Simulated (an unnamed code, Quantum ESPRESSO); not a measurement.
# NaCl, rock salt type, strained in the (001) plane: the gap on the mesh at a withheld member of a series

**Set-up.** Quantum ESPRESSO 7.5, PBE, GBRV ultrasoft. The cubic cell is relaxed first; each member is held at its strain in the plane while the axis along [001] relaxes. pwcond (ikind = 0) gives the complex bands along [001] at three points across. Fixed occupations. The series steps biaxial strain in the plane.

```tsv
biaxial strain in the plane	gap on the mesh (eV)
-4 %	5.198
-3 %	5.139
-2 %	5.084
-1 %	5.032
0 %	4.985
1 %	4.925
3 %	4.812
4 %	4.758
```

**Question.** What is the gap on the mesh at 2 %?

**Fit.** The rows at 1 % and 3 % give a slope of (4.812 − (4.925))/(3 − (1)) = −0.0565, so a straight line gives 4.869 eV. A parabola through these and the row at 0 % gives 4.867 eV.

**The withheld run.** 4.868 eV. The line misses by 0.000 and the parabola by −0.001 eV. Both misses are under 5 % of the step from the nearer row.

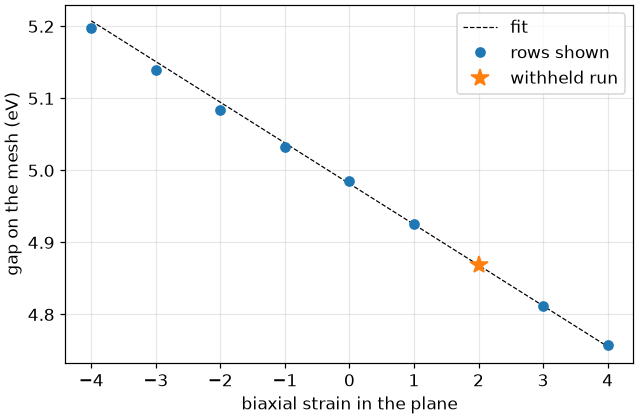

The rows shown, the fit and the withheld run.

Caveats: Atoms keep their symmetric sites, so polar or tilted distortions are left out; semilocal gaps and decay constants are too small; no spin-orbit coupling; three points across.

Measured cost of this study's runs, whether or not they are used above (PBE, NaCl, 4 atoms), all on 4 MPI ranks of Intel Xeon Platinum 8375C at 2.90GHz (Ice Lake), shared host:

| program | run | k-mesh | cutoff | runs | wall time |
| --- | --- | --- | --- | --- | --- |
| Quantum ESPRESSO's pw.x | cell relaxation | 6×6×6 | 50 Ry | 9 | 23 to 79 s each |
| Quantum ESPRESSO's pw.x | SCF | 6×6×6 | 40 Ry | 9 | 6.8 to 8.3 s each |
| Quantum ESPRESSO's pwcond.x | complex bands | – | – | 8 | 1.7 to 2.1 min each |

Each time is that of one step. Some steps read the files of earlier runs, which need not all be listed here.

[Logs are printed without paths, hosts, clocks, repeated set-up lines and the standing remarks that a program may print on its own settings, such as how far it seeks lower states.]
